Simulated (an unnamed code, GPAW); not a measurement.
**Ballistic transport through ethene-1,2-dithiol between two Cu chains, from relaxation to T(E)**

Aim: the conductance of ethene-1,2-dithiol between two Cu chains after relaxation, and whether geometry, basis or functional moves it most.

Method: unnamed-code plane waves; relaxation of the junction with the lead ends held; PAW set soft_1, in the first sound run; inputs show where later runs differ, in GPAW 26.7.0 and the unnamed code.

## 1. Set-up

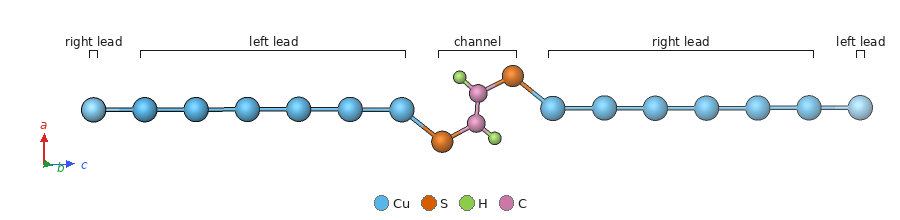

The starting structure, seen from the side, with the c axis across the page (copper blue, sulfur orange, hydrogen green, carbon pink). Some periodic images of atoms are drawn too.

The cell holds 18 atoms: 12 Cu, 2 S, 2 H and 2 C. Its edges and angles: a = 9.404 Å, b = 9.000 Å, c = 32.112 Å, α = 90.0°, β = 90.0°, γ = 90.0°. Regions: left lead, 6 atoms (6 Cu); channel, 6 atoms (2 S, 2 H and 2 C); right lead, 6 atoms (6 Cu). Vacuum lies along a and b. The structure is stacked along c, and the current runs across the ab planes.

## 2. Relaxation

Transmission follows bond lengths closely, so the atoms between the held lead ends are relaxed first, from a slightly shaken start that lets symmetry break.

Contents of input.yaml:

```yaml
crystal:
  lattice:
    - [9.4035348387, 0.0, 0.0]
    - [0.0, 9.0, 0.0]
    - [0.0, 0.0, 32.1117774331]
  atoms:
    - { symbol: Cu, position: [0.5, 0.5, 0.0358124057] }
    - { symbol: Cu, position: [0.5, 0.5, 0.107437217] }
    - { symbol: Cu, position: [0.5, 0.5, 0.1790620283] }
    - { symbol: Cu, position: [0.5, 0.5, 0.2506868396] }
    - { symbol: Cu, position: [0.4986207101, 0.4962330108, 0.3229411804] }
    - { symbol: Cu, position: [0.4964657505, 0.5067130519, 0.3947998016] }
    - { symbol: S, position: [0.3444686592, 0.5019021701, 0.4513964758] }
    - { symbol: H, position: [0.6492848353, 0.4969229581, 0.4760489285] }
    - { symbol: C, position: [0.4308114596, 0.4990686902, 0.4989418905] }
    - { symbol: C, position: [0.5724571658, 0.5035878625, 0.5015871768] }
    - { symbol: H, position: [0.3597485495, 0.5013170852, 0.5249644303] }
    - { symbol: S, position: [0.6544381569, 0.4974391617, 0.5502272213] }
    - { symbol: Cu, position: [0.5005986464, 0.4997956334, 0.6060497596] }
    - { symbol: Cu, position: [0.5022219108, 0.4978046564, 0.6783390662] }
    - { symbol: Cu, position: [0.5, 0.5, 0.7493131604] }
    - { symbol: Cu, position: [0.5, 0.5, 0.8209379717] }
    - { symbol: Cu, position: [0.5, 0.5, 0.892562783] }
    - { symbol: Cu, position: [0.5, 0.5, 0.9641875943] }
kpoints:
  mp_grid: { grid: [1, 1, 3] }
hamiltonian:
  xc: pbe
  pseudopotentials: { kind: paw, paw: { folder: soft_1 } }
scf:
  occupations: { method: fermi_dirac, width: 0.1 }
relax:
  f_tol: 0.03
  max_steps: 80
  constraints: [{ sites: [0, 1, 2, 3, 14, 15, 16, 17] }]
```

Started as:

```bash
$ dft run input.yaml --threads 4 --pin off --max-ram 8192MiB --backend cpu --events-out ev --progress --plain --runs-dir out
```

Numbers of over 12 decimals in the logs are rounded to 6 here.

The log of the run:

```text
Engine: dft, aarch64-unknown-linux-gnu
Pseudopotentials: kind: paw
Pseudopotential: Cu, paw, valence charge 19, recommended cutoff 420 eV (normal), soft_1/Cu.paw
Pseudopotential: S, paw, valence charge 6, recommended cutoff 420 eV (normal), soft_1/S.paw
Pseudopotential: H, paw, valence charge 1, recommended cutoff 420 eV (normal), soft_1/H.paw
Pseudopotential: C, paw, valence charge 4, recommended cutoff 420 eV (normal), soft_1/C.paw
Functional definition: PBE
  parameter kappa = 0.804
  parameter beta = 0.066725
  exchange = pbe_x(kappa = kappa, mu = beta*pi^2/3)
  correlation = pbe_c(beta = beta)
Crystal: 18 atoms, lattice volume = 2717.678 Å³
Basis set: ecut = 420 eV, 53039 PW (Γ), exchange–correlation on 128×128×432 points (8 copies of the dense FFT grid, shifted against one another)
Bands: 150, of which v1, the nominal top of the filled ones, is band 125 counted from 1 (124 counted from 0)
Symmetry: 1 space group operations
Space group: P1 (ITA 1), of the structure as read, at distance tolerance 1.4e-4 Å
k-points: 2 of 3 (time reversal used)
Non-local potential: Cu, projectors of the file, l = 0: 3, l = 1: 2, l = 2: 3, l = 3: 1
Non-local potential: S, projectors of the file, l = 0: 2, l = 1: 2, l = 2: 1
Non-local potential: H, projectors of the file, l = 0: 2, l = 1: 1
Non-local potential: C, projectors of the file, l = 0: 2, l = 1: 2, l = 2: 1
PAW form: soft (Blöchl's): semilocal exchange-correlation on the pseudo side does not see the compensation charge
PAW one-centre angular grid: Cu, 590 points (default); XC on 64 Gauss nodes
PAW one-centre angular grid: S, 110 points (default); XC on 64 Gauss nodes
PAW one-centre angular grid: H, 110 points (default); XC on 64 Gauss nodes
PAW one-centre angular grid: C, 110 points (default); XC on 64 Gauss nodes
Initial density: superposition of atomic densities (neutral atoms: chi_scale 0, normalization atom)
Initial wavefunctions: pseudopotential atomic-orbital guess
Functional: x = pbe(κ = 0.804, μ = 0.219515), c = pbe(β = 0.066725)
SCF iter   1: F=—  HF=-81823.493446 eV  |F-HF|=—  |Δ(HF+E_count)|=         —  Δρ=4.61e-2  dr2=5.64e1  ethr=3.10e-3  ⟨swp⟩=8.5  Hψ=1469  notcnv=0  defer=2
preconditioner: auto → LDOS  [metal: Δε(μ)=0.320 eV  Ē_g=4.872 eV  σ=0.100 eV  W_gap=0.48  n_scr=286 (ndim 8)  ℏωp=8.8 eV  f_vac=0.784  D(μ)=29.86/eV (n_scr^D=126)  β→1.0]
SCF iter   2: F=—  HF=-81820.360977 eV  |F-HF|=—  |Δ(HF+E_count)|=    3.13e0  Δρ=4.03e-2  dr2=2.67e1  ethr=3.10e-3  ⟨swp⟩=4.5  Hψ=868  notcnv=0  defer=7
SCF iter   3: F=—  HF=-81817.023439 eV  |F-HF|=—  |Δ(HF+E_count)|=    3.34e0  Δρ=2.67e-2  dr2=2.03e1  ethr=3.10e-3  ⟨swp⟩=3.0  Hψ=617  notcnv=0  defer=32
SCF iter   4: F=—  HF=-81816.060336 eV  |F-HF|=—  |Δ(HF+E_count)|=   9.63e-1  Δρ=1.06e-2  dr2=2.01e0  ethr=3.10e-3  ⟨swp⟩=3.0  Hψ=390  notcnv=0  defer=16
SCF iter   5: F=—  HF=-81815.782123 eV  |F-HF|=—  |Δ(HF+E_count)|=   2.78e-1  Δρ=3.87e-3  dr2=9.70e-1  ethr=8.03e-4  ⟨swp⟩=2.0  Hψ=508  notcnv=0  defer=16
SCF iter   6: F=—  HF=-81815.871304 eV  |F-HF|=—  |Δ(HF+E_count)|=   8.92e-2  Δρ=2.54e-3  dr2=1.65e-1  ethr=3.88e-4  ⟨swp⟩=2.0  Hψ=464  notcnv=0  defer=16
SCF iter   7: F=—  HF=-81815.919888 eV  |F-HF|=—  |Δ(HF+E_count)|=   4.86e-2  Δρ=9.75e-4  dr2=3.83e-2  ethr=6.61e-5  ⟨swp⟩=2.0  Hψ=466  notcnv=0  defer=16
SCF iter   8: F=—  HF=-81815.931780 eV  |F-HF|=—  |Δ(HF+E_count)|=   1.19e-2  Δρ=1.01e-3  dr2=4.06e-2  ethr=1.53e-5  ⟨swp⟩=2.0  Hψ=404  notcnv=0  defer=16
SCF iter   9: F=—  HF=-81815.931484 eV  |F-HF|=—  |Δ(HF+E_count)|=   2.96e-4  Δρ=3.67e-4  dr2=4.32e-3  ethr=1.53e-5  ⟨swp⟩=1.0  Hψ=284  notcnv=0  defer=16
SCF iter  10: F=—  HF=-81815.934116 eV  |F-HF|=—  |Δ(HF+E_count)|=   2.63e-3  Δρ=4.63e-4  dr2=1.83e-2  ethr=1.73e-6  ⟨swp⟩=2.5  Hψ=497  notcnv=0  defer=16
SCF iter  11: F=—  HF=-81815.933680 eV  |F-HF|=—  |Δ(HF+E_count)|=   4.36e-4  Δρ=1.12e-4  dr2=6.35e-4  ethr=1.73e-6  ⟨swp⟩=1.0  Hψ=271  notcnv=0  defer=16
SCF iter  12: F=—  HF=-81815.934083 eV  |F-HF|=—  |Δ(HF+E_count)|=   4.04e-4  Δρ=6.67e-5  dr2=1.58e-4  ethr=2.54e-7  ⟨swp⟩=2.0  Hψ=419  notcnv=0  defer=16
SCF iter  13: F=—  HF=-81815.934173 eV  |F-HF|=—  |Δ(HF+E_count)|=   9.04e-5  Δρ=5.83e-5  dr2=9.18e-5  ethr=6.33e-8  ⟨swp⟩=2.0  Hψ=425  notcnv=0  defer=16
SCF iter  14: F=-81815.934206 eV  HF=-81815.934178 eV  |F-HF|=2.78e-5  |Δ(HF+E_count)|=   4.80e-6  Δρ=2.62e-5  dr2=1.83e-5  ethr=9.00e-9  ⟨swp⟩=4.0  Hψ=1003  notcnv=0
SCF 1 converged in 14 iterations: F = -81815.934206 eV  dr2 = 1.83e-5
  greatest PAW one-centre occupation: 1.000 electrons in one spin orbital (limit 2), on the Cu atom at site 3 (counted from 0), in its partial waves of l = 0
relax step   1: F+E_penalty+E_count = -81815.93420613 eV  Δ(F+E_penalty+E_count) = +0.000e0 eV  max|allowed force component| = 2.578e0 eV/Å  Δτ_max = 0.0000 Å  (14 SCF iters, dr2 threshold 2.25e-5 eV, accepted)
Initial density: handed on by an earlier stage of this run
Initial wavefunctions: those handed on with the density
iter 1 solved again at ethr=2.08e-4 eV; its pass at ethr=3.10e-3 eV (dr2=5.20e-1 eV) is discarded
SCF iter   1: F=—  HF=-81816.251967 eV  |F-HF|=—  |Δ(HF+E_count)|=         —  Δρ=3.75e-3  dr2=4.35e-1  ethr=2.08e-4  ⟨swp⟩=2.0  Hψ=990  notcnv=0  defer=29
preconditioner: auto → LDOS  [metal: Δε(μ)=0.212 eV  Ē_g=5.325 eV  σ=0.100 eV  W_gap=0.45  n_scr=286 (ndim 8)  ℏωp=8.8 eV  f_vac=0.796  D(μ)=14.80/eV (n_scr^D=50)  β→1.0]
SCF iter   2: F=—  HF=-81816.209957 eV  |F-HF|=—  |Δ(HF+E_count)|=   4.20e-2  Δρ=1.87e-3  dr2=6.99e-2  ethr=1.74e-4  ⟨swp⟩=2.0  Hψ=514  notcnv=0  defer=29
SCF iter   3: F=—  HF=-81816.233460 eV  |F-HF|=—  |Δ(HF+E_count)|=   2.35e-2  Δρ=2.47e-3  dr2=1.03e-1  ethr=2.79e-5  ⟨swp⟩=2.0  Hψ=570  notcnv=0  defer=29
SCF iter   4: F=—  HF=-81816.219694 eV  |F-HF|=—  |Δ(HF+E_count)|=   1.38e-2  Δρ=4.84e-4  dr2=5.68e-3  ethr=2.79e-5  ⟨swp⟩=2.5  Hψ=593  notcnv=0  defer=25
SCF iter   5: F=—  HF=-81816.220804 eV  |F-HF|=—  |Δ(HF+E_count)|=   1.11e-3  Δρ=2.64e-4  dr2=1.93e-3  ethr=2.27e-6  ⟨swp⟩=2.0  Hψ=436  notcnv=0  defer=25
SCF iter   6: F=—  HF=-81816.221922 eV  |F-HF|=—  |Δ(HF+E_count)|=   1.12e-3  Δρ=1.92e-4  dr2=8.41e-4  ethr=7.71e-7  ⟨swp⟩=2.0  Hψ=387  notcnv=0  defer=25
SCF iter   7: F=—  HF=-81816.222191 eV  |F-HF|=—  |Δ(HF+E_count)|=   2.69e-4  Δρ=1.03e-4  dr2=2.91e-4  ethr=3.37e-7  ⟨swp⟩=2.0  Hψ=384  notcnv=0  defer=25
SCF iter   8: F=-81816.222225 eV  HF=-81816.222203 eV  |F-HF|=2.26e-5  |Δ(HF+E_count)|=   1.16e-5  Δρ=4.26e-5  dr2=6.02e-5  ethr=4.00e-8  ⟨swp⟩=4.0  Hψ=1026  notcnv=0
SCF 2 converged in 8 iterations: F = -81816.222225 eV  dr2 = 6.02e-5
[...]
relax step   5: F+E_penalty+E_count = -81816.56614178 eV  Δ(F+E_penalty+E_count) = -6.634e-2 eV  max|allowed force component| = 1.798e-1 eV/Å  Δτ_max = 0.2000 Å  (9 SCF iters, dr2 threshold 8.69e-6 eV, accepted)
relax step   6: F+E_penalty+E_count = -81816.61253769 eV  Δ(F+E_penalty+E_count) = -4.640e-2 eV  max|allowed force component| = 9.770e-2 eV/Å  Δτ_max = 0.1948 Å  (10 SCF iters, dr2 threshold 5.05e-6 eV, accepted)
relax step   7: F+E_penalty+E_count = -81816.61907053 eV  Δ(F+E_penalty+E_count) = -6.533e-3 eV  max|allowed force component| = 1.477e-1 eV/Å  Δτ_max = 0.2000 Å  (11 SCF iters, dr2 threshold 2.82e-6 eV, accepted)
relax step   8: F+E_penalty+E_count = -81816.63533341 eV  Δ(F+E_penalty+E_count) = -1.626e-2 eV  max|allowed force component| = 8.039e-2 eV/Å  Δτ_max = 0.1996 Å  (9 SCF iters, dr2 threshold 6.44e-6 eV, accepted)
relax step   9: F+E_penalty+E_count = -81816.64490821 eV  Δ(F+E_penalty+E_count) = -9.575e-3 eV  max|allowed force component| = 6.753e-2 eV/Å  Δτ_max = 0.2000 Å  (11 SCF iters, dr2 threshold 1.91e-6 eV, accepted)
relax step  10: F+E_penalty+E_count = -81816.64963343 eV  Δ(F+E_penalty+E_count) = -4.725e-3 eV  max|allowed force component| = 1.413e-1 eV/Å  Δτ_max = 0.1958 Å  (12 SCF iters, dr2 threshold 1.35e-6 eV, accepted)
relax step  11: F+E_penalty+E_count = -81816.65377636 eV  Δ(F+E_penalty+E_count) = -4.143e-3 eV  max|allowed force component| = 1.313e-1 eV/Å  Δτ_max = 0.0817 Å  (7 SCF iters, dr2 threshold 1.41e-5 eV, accepted)
relax step  12: F+E_penalty+E_count = -81816.66034923 eV  Δ(F+E_penalty+E_count) = -6.573e-3 eV  max|allowed force component| = 9.404e-2 eV/Å  Δτ_max = 0.1964 Å  (9 SCF iters, dr2 threshold 1.49e-5 eV, accepted)
relax step  13: F+E_penalty+E_count = -81816.66346535 eV  Δ(F+E_penalty+E_count) = -3.116e-3 eV  max|allowed force component| = 8.768e-2 eV/Å  Δτ_max = 0.1919 Å  (10 SCF iters, dr2 threshold 4.54e-6 eV, accepted)
relax step  14: F+E_penalty+E_count = -81816.66610669 eV  Δ(F+E_penalty+E_count) = -2.641e-3 eV  max|allowed force component| = 4.444e-2 eV/Å  Δτ_max = 0.1079 Å  (8 SCF iters, dr2 threshold 3.94e-6 eV, accepted)
relax step  15: F+E_penalty+E_count = -81816.66747962 eV  Δ(F+E_penalty+E_count) = -1.373e-3 eV  max|allowed force component| = 5.413e-2 eV/Å  Δτ_max = 0.0945 Å  (11 SCF iters, accepted)
relax step  16: F+E_penalty+E_count = -81816.66863508 eV  Δ(F+E_penalty+E_count) = -1.155e-3 eV  max|allowed force component| = 3.172e-2 eV/Å  Δτ_max = 0.1126 Å  (11 SCF iters, accepted)
relax step  17: F+E_penalty+E_count = -81816.66915405 eV  Δ(F+E_penalty+E_count) = -5.190e-4 eV  max|allowed force component| = 3.204e-2 eV/Å  Δτ_max = 0.0754 Å  (10 SCF iters, accepted)
relax step  18: F+E_penalty+E_count = -81816.66950493 eV  Δ(F+E_penalty+E_count) = -3.509e-4 eV  max|allowed force component| = 2.104e-2 eV/Å  Δτ_max = 0.0735 Å  (11 SCF iters, accepted)
SCF iter   1: F=—  HF=-81816.670921 eV  |F-HF|=—  |Δ(HF+E_count)|=         —  Δρ=8.39e-4  dr2=8.15e-3  ethr=3.35e-5  ⟨swp⟩=3.5  Hψ=838  notcnv=0  defer=24
preconditioner: auto → LDOS  [metal: Δε(μ)=0.190 eV  Ē_g=5.355 eV  σ=0.100 eV  W_gap=0.38  n_scr=286 (ndim 8)  ℏωp=8.8 eV  f_vac=0.795  D(μ)=13.93/eV (n_scr^D=36)  β→1.0]
SCF iter   2: F=—  HF=-81816.669771 eV  |F-HF|=—  |Δ(HF+E_count)|=   1.15e-3  Δρ=2.65e-4  dr2=2.99e-3  ethr=3.26e-6  ⟨swp⟩=3.0  Hψ=578  notcnv=0  defer=25
SCF iter   3: F=—  HF=-81816.669080 eV  |F-HF|=—  |Δ(HF+E_count)|=   6.91e-4  Δρ=1.35e-4  dr2=4.46e-4  ethr=1.19e-6  ⟨swp⟩=2.0  Hψ=485  notcnv=0  defer=25
SCF iter   4: F=—  HF=-81816.669017 eV  |F-HF|=—  |Δ(HF+E_count)|=   6.38e-5  Δρ=1.02e-4  dr2=1.76e-4  ethr=1.78e-7  ⟨swp⟩=2.0  Hψ=523  notcnv=0  defer=25
SCF iter   5: F=—  HF=-81816.669065 eV  |F-HF|=—  |Δ(HF+E_count)|=   4.81e-5  Δρ=2.54e-5  dr2=1.46e-5  ethr=7.04e-8  ⟨swp⟩=2.0  Hψ=393  notcnv=0  defer=25
SCF iter   6: F=—  HF=-81816.669629 eV  |F-HF|=—  |Δ(HF+E_count)|=   5.65e-4  Δρ=1.76e-5  dr2=6.97e-6  ethr=5.83e-9  ⟨swp⟩=2.0  Hψ=423  notcnv=0  defer=25
SCF iter   7: F=—  HF=-81816.669634 eV  |F-HF|=—  |Δ(HF+E_count)|=   4.66e-6  Δρ=1.01e-5  dr2=2.11e-6  ethr=2.79e-9  ⟨swp⟩=2.0  Hψ=431  notcnv=0  defer=25
SCF iter   8: F=—  HF=-81816.669635 eV  |F-HF|=—  |Δ(HF+E_count)|=   9.23e-7  Δρ=3.45e-6  dr2=3.41e-7  ethr=8.42e-10  ⟨swp⟩=2.0  Hψ=431  notcnv=0  defer=25
SCF iter   9: F=-81816.669635 eV  HF=-81816.669635 eV  |F-HF|=1.38e-8  |Δ(HF+E_count)|=   4.06e-7  Δρ=1.93e-6  dr2=9.77e-8  ethr=4.00e-11  ⟨swp⟩=5.0  Hψ=987  notcnv=0
SCF 19 converged in 9 iterations: F = -81816.669635 eV  dr2 = 9.77e-8
relax step  19: F+E_penalty+E_count = -81816.66963513 eV  Δ(F+E_penalty+E_count) = -1.302e-4 eV  max|allowed force component| = 7.931e-3 eV/Å  Δτ_max = 0.0441 Å  (9 SCF iters, accepted)
SCF converged after 9 iterations
Free energy (F): -81816.669635 eV
Harris-Foulkes:  -81816.669635 eV  (|F-HF|=1.38e-8)
Internal energy: -81816.153075 eV  (E = F + TS)
E sigma→0 (E₀):  -81816.411355 eV
Entropy (-TS):   -0.516560 eV (-28.698 meV/atom)
Fermi energy:    -3.729883 eV
--- Per-component energies (eV) ---
  E_band       = -8812.790698
  E_kinetic    = 3545.473031
  E_local      = -129533.124638  (includes V_loc(G=0)·N_el)
  E_nonlocal   = 10964.189608
  E_hartree    = 58361.364201
  E_xc         = -1070.286591
  E_vxc        = -1307.217882  (∫ρ·V_xc dr)
  E_paw        = -23342.342969  (= ΣΔE_a)
  E_vpaw       = -9204.888271  (= ΣTr[D̂ρ^β])
  E_aug_tail   = 0.009808  (compensation charges beyond the density's cutoff)
  E_ewald      = -741.435524
  E_smearing   = -0.516560  (= −TS)
  E_closure    = 0.000000  (closes the sum)
  Σ components = -81816.669635   (vs F -81816.669635, Δ=0.00e0)
--- Forces (eV/Å), atoms counted from 1 ---
  atom   1  Cu    -0.00148682     0.00482559     0.08644140
  atom   2  Cu    -0.00035507     0.00338930    -0.08835356
  atom   3  Cu     0.02474726    -0.05817925     0.10852895
  atom   4  Cu    -0.02730137     0.05036862     0.43127514
  atom   5  Cu     0.00018909    -0.00177603     0.00386396
  atom   6  Cu     0.00128753     0.00184427    -0.00793066
  atom   7  S     -0.00004308    -0.00115398     0.00543834
  atom   8  H      0.00250302     0.00073524    -0.00172792
  atom   9  C     -0.00322101     0.00364429     0.00240113
  atom  10  C     -0.00188846    -0.00424465    -0.00046280
  atom  11  H      0.00097149    -0.00090569    -0.00108641
  atom  12  S     -0.00016238     0.00194259     0.00022824
  atom  13  Cu    -0.00150445    -0.00202453     0.00624015
  atom  14  Cu     0.00129404     0.00471295     0.00288754
  atom  15  Cu     0.02196891     0.04897624    -0.44107062
  atom  16  Cu    -0.01785325    -0.06031630    -0.10831974
  atom  17  Cu    -0.00020491     0.00324271     0.08792471
  atom  18  Cu     0.00092103     0.00493639    -0.08630123
  max |Σ_I F_I| component: 1.38e-4 eV/Å
--- Relaxed structure (19 steps of the walk, 19 accepted, 0 SCFs on fresh bases) ---
  F+E_penalty+E_count = -81816.66963513 eV   max|allowed force component| = 7.931e-3 eV/Å
  atoms:
    - { symbol: Cu, position: [0.5, 0.500000, 0.035812] }
    - { symbol: Cu, position: [0.5, 0.500000, 0.107437] }
    - { symbol: Cu, position: [0.5, 0.500000, 0.179062] }
    - { symbol: Cu, position: [0.5, 0.500000, 0.2506868396] }
    - { symbol: Cu, position: [0.535412, 0.402993, 0.319165] }
    - { symbol: Cu, position: [0.478562, 0.486311, 0.387169] }
    - { symbol: S, position: [0.360040, 0.496321, 0.444441] }
    - { symbol: H, position: [0.654103, 0.495650, 0.482095] }
    - { symbol: C, position: [0.431053, 0.492545, 0.493572] }
    - { symbol: C, position: [0.571566, 0.495954, 0.506143] }
    - { symbol: H, position: [0.348590, 0.488744, 0.517624] }
    - { symbol: S, position: [0.642337, 0.503639, 0.555268] }
    - { symbol: Cu, position: [0.524561, 0.487876, 0.612586] }
    - { symbol: Cu, position: [0.475226, 0.399955, 0.680665] }
    - { symbol: Cu, position: [0.5, 0.500000, 0.749313] }
    - { symbol: Cu, position: [0.5, 0.500000, 0.820938] }
    - { symbol: Cu, position: [0.5, 0.500000, 0.892563] }
    - { symbol: Cu, position: [0.5, 0.500000, 0.964188] }
```

It took 7.5 min on 4 threads of Arm Neoverse V1, shared host; peak memory 3.5 GiB; 29 min of CPU time.

Relaxation path:

```csv
step,energy less that of the first step (eV),largest force component (eV/Å)
1,0.0000,2.5777
2,-0.2880,1.3265
3,-0.4736,0.5971
4,-0.5656,0.2359
5,-0.6319,0.1798
6,-0.6783,0.0977
7,-0.6849,0.1477
8,-0.7011,0.0804
9,-0.7107,0.0675
10,-0.7154,0.1413
11,-0.7196,0.1313
12,-0.7261,0.0940
13,-0.7293,0.0877
14,-0.7319,0.0444
15,-0.7333,0.0541
16,-0.7344,0.0317
17,-0.7349,0.0320
18,-0.7353,0.0210
19,-0.7354,0.0079
```

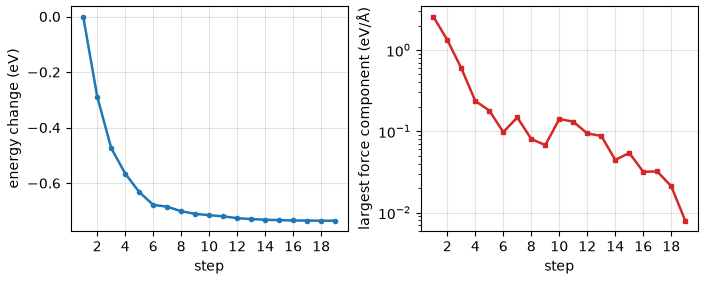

Energy and largest force along the relaxation.

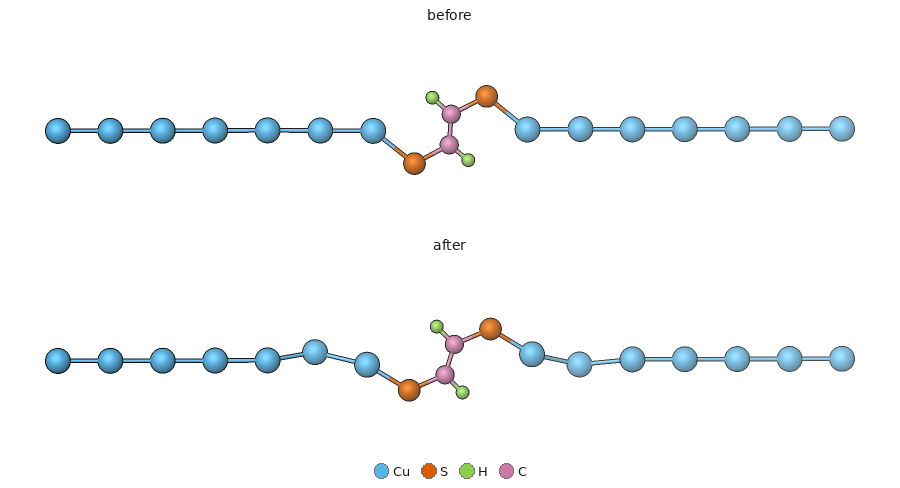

The structure before and after the relaxation, drawn at the same scale.

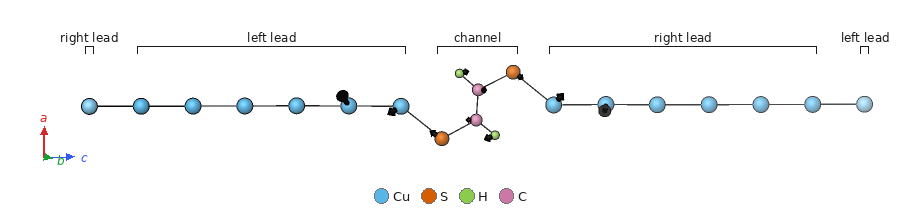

Displacements in the relaxation, exaggerated; the longest in the cell stands for 0.92 Å. Some periodic images of atoms are drawn too.

The atoms that moved most (Å):

```csv
atom,dx,dy,dz,length
Cu14,-0.254,-0.881,0.075,0.920
Cu5,0.346,-0.839,-0.121,0.916
Cu6,-0.168,-0.184,-0.245,0.349
Cu13,0.225,-0.107,0.210,0.326
H11,-0.105,-0.113,-0.236,0.282
S7,0.146,-0.050,-0.223,0.272
S12,-0.114,0.056,0.162,0.206
H8,0.045,-0.011,0.194,0.200
```

This step gave:

| Quantity | Value |
| --- | --- |
| free energy | -81816.6696 eV |
| smearing term TS | 0.5166 eV |
| symmetry operations | 1 |

The relaxation lowered the energy of the cell by 0.735 eV.

(Continued in part 2 of 3.)

[Logs are printed without paths, hosts, clocks, repeated set-up lines and the standing remarks that a program may print on its own settings, such as how far it seeks lower states.]

[Hosts, paths, dates, database ids (printed as entryN), source tags and the programs' standing remarks are cut or masked in the printed files.]
